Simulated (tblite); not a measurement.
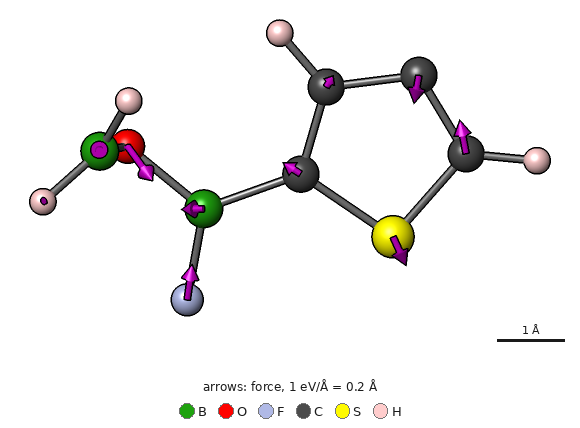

Starting geometry of C₄H₄B₂FOS (multiplicity 2) with the computed forces as purple arrows. The picture is a ball-and-stick view, seen at a tilt.

Computed with GFN2-xTB geometry optimisation, gas phase in tblite. 

### What follows when this structure is relaxed?

It isn't relaxed: the largest force vector, on the O atom, is 4.35 eV/Å. The final displacements have little in common with the starting forces (cosine between the two patterns 0.22). The atom that moves furthest after the best rigid fit is an H atom (1.92 Å). By element the largest moves are H 1.92 Å, O 1.02 Å, B 0.54 Å, F 0.54 Å, C 0.43 Å, S 0.34 Å. Near-neighbour distances that change, for instance: B–O 1.484 → 1.307 Å, B–O 1.463 → 1.303 Å, B–F 1.435 → 1.346 Å, C–S 1.682 → 1.747 Å. Bond angles that change, for instance: B–O–B 104.8° → 179.1°, S–C–H 125.4° → 119.7°, C–C–H 125.9° → 131.3°. Over 128 geometry steps the energy falls by 42.7 kcal/mol.

Timing: the GFN2-xTB geometry optimisation behind this (13 atoms in its input) took 0.75 s of wall time on one thread of Arm Neoverse V2, with a peak memory of 0.18 GiB. The host was shared with other jobs.
